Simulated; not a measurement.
# The band structure of Bi₂Se₃ quintuple layer bilayer

Bi₂Se₃ quintuple layer bilayer, a = 4.069 Å in the plane. The bands below were computed with PBEsol (a plane-wave cutoff of 420 eV and 12 × 12 × 1 k-points). Zero is the top of the valence band.

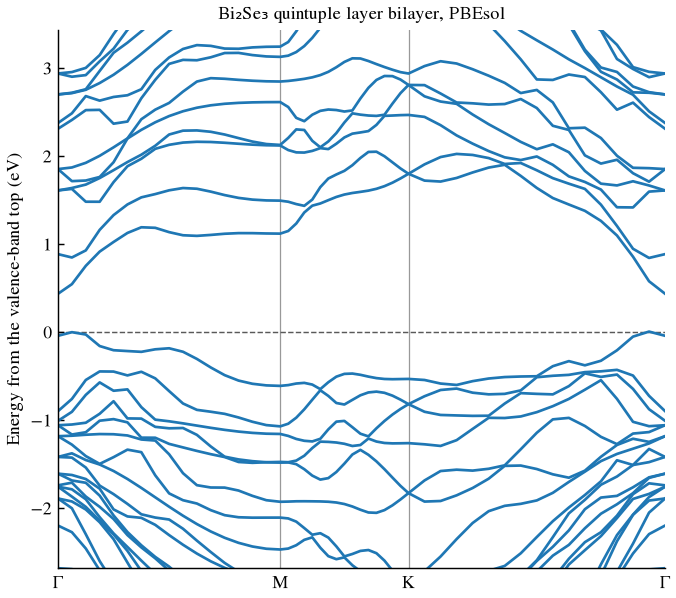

## Read from the plot

1. Where on the path does the valence band peak?
2. Where does the lowest empty state lie?
3. Is the gap on this path direct, and how large is it?

## Answers

1. Between Γ and K (about 6 % of the way from Γ). Another maximum, between Γ and M (about 6 % of the way from Γ), lies only 7 meV lower.
2. At Γ.
3. Indirect, 0.43 eV; the smallest vertical gap is 0.48 eV.

Spin–orbit coupling is left out.

The run (SCF, bands and DOS, PBEsol-D3(BJ), Bi2Se3, 10 atoms, k-mesh 12×12×1, cutoff 420 eV) took 71 s on 4 threads of Intel Xeon Platinum 8375C at 2.90GHz (Ice Lake), shared host.
